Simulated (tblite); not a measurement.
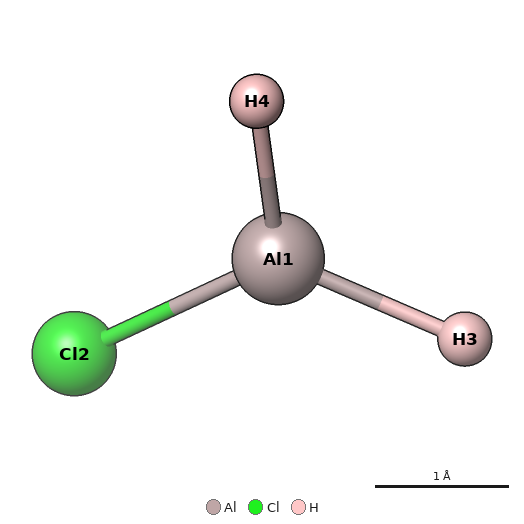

Orthographic view. Distant atoms are faded towards the background colour. The geometry was computed by an optimisation with GFN2-xTB. A GFN2-xTB frequency run at this geometry shows a minimum.

Give the geometry as a Z-matrix, atoms in numerical order, with these reference atoms: 2 to 1; 3 to 1, 2; 4 to 1, 3, 2.

```
Al 
Cl   1   2.014
H    1   1.538   2   122.0
H    1   1.537   3   116.1   2   180.0
```

The GFN2-xTB harmonic vibrations run behind this (4 atoms in its input) took 0.04 s of wall time on one thread of Arm Neoverse V1, with a peak memory of 0.18 GiB. The host was shared with other jobs.
